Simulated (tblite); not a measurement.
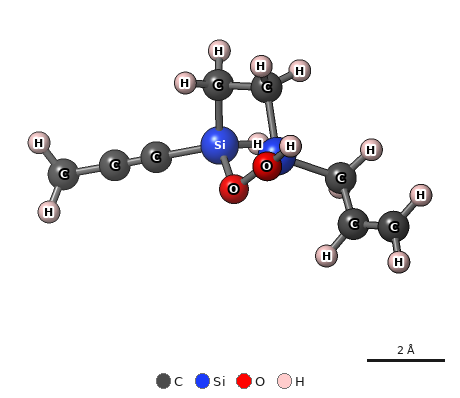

Starting structure of C8H14O2Si2. The picture is a ball-and-stick view, seen at a tilt.

Level of theory: tblite 0.8.0, GFN2-xTB geometry optimisation, gas phase.

```xyz
26

C    -3.7886    2.7722    0.6812
C    -2.6197    2.3715    0.2033
C    -2.3519    0.9699   -0.2411
Si   -0.9824    0.3194    0.8378
O    -1.0601    0.9396    2.4415
C    -0.9788   -1.5542    0.8833
C     0.4080   -1.9838    0.4375
Si    0.8815   -0.6771   -0.7706
C     2.6897   -0.7763   -1.0758
C     3.8717   -0.8255   -1.2527
C     5.3272   -0.9127   -1.4693
O     0.4748    0.7688    0.0536
H    -4.6629    2.1076    0.7697
H    -3.8677    3.8203    0.9878
H    -1.7606    3.0608    0.1429
H    -3.3127    0.4182   -0.0970
H    -2.0356    0.9436   -1.3083
H    -1.8714    0.6490    2.9261
H    -1.1702   -1.8685    1.9550
H    -1.7842   -1.9751    0.2541
H     0.3509   -2.9979   -0.0174
H     1.0633   -1.9840    1.3491
H     0.1333   -0.8227   -2.0200
H     5.7123   -1.7256   -0.8381
H     5.5089   -1.0831   -2.5575
H     5.8042    0.0682   -1.2320
```

Q: Predict the outcome.

A: The largest moves after the best rigid fit, 1.99 Å, are those of H13 and H18. Largest moves by element: H 1.99 Å, O 1.20 Å, C 1.14 Å, Si 0.68 Å. Near-neighbour distances that change, for instance: Si4–O5 1.721 → 1.628 Å, Si4–O12 1.715 → 1.639 Å, Si8–O12 1.713 → 1.645 Å, C7–Si8 1.842 → 1.908 Å. Among the angles between lasting bonds that change: Si4–O12–Si8 101.6° → 118.3°, C3–Si4–C6 111.4° → 119.1°, Si4–O5–H18 112.8° → 120.1°. Among other motions, torsion angles change about Si4–O5 by about 125°, C3–Si4 by about 25°. The energy falls by 101.1 kJ/mol in 241 geometry steps.

The structure at the end:

```xyz
26

C    -2.7510    3.2024    0.8752
C    -2.5396    2.2807   -0.0484
C    -2.8257    0.8329    0.1199
Si   -1.2006   -0.0513    0.5712
O    -0.5516    0.5731    1.9271
C    -1.1981   -1.9445    0.7508
C     0.1390   -2.4415    0.1802
Si    0.6991   -1.2067   -1.1625
C     2.4875   -0.7856   -1.0298
C     3.6550   -0.4966   -0.9557
C     5.0553   -0.1503   -0.8611
O    -0.1776    0.1064   -0.6998
H    -3.2007    2.9571    1.8237
H    -2.5008    4.2381    0.7195
H    -2.0792    2.5520   -0.9888
H    -3.5444    0.6820    0.9229
H    -3.2463    0.4277   -0.7973
H    -0.3546    1.5059    1.9778
H    -1.3294   -2.2813    1.7774
H    -2.0184   -2.3718    0.1718
H     0.0552   -3.4705   -0.1687
H     0.8829   -2.4455    0.9790
H     0.2753   -1.5079   -2.5287
H     5.5588   -0.8151   -0.1595
H     5.5271   -0.2445   -1.8390
H     5.1617    0.8773   -0.5139
```

After the run, drawn alike:

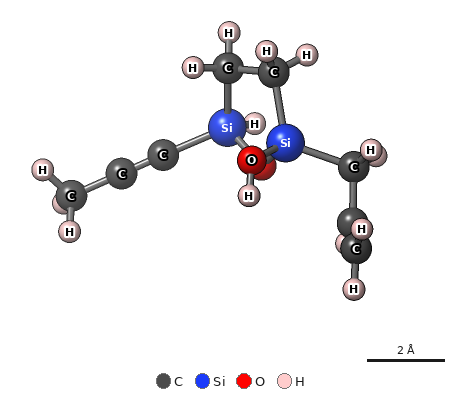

Run time: the GFN2-xTB geometry optimisation behind this (26 atoms in its input) took 9.8 s on 2 threads of Intel Xeon Platinum 8175M, with a peak memory of 0.19 GiB. The host was shared with other jobs, which can slow a run.
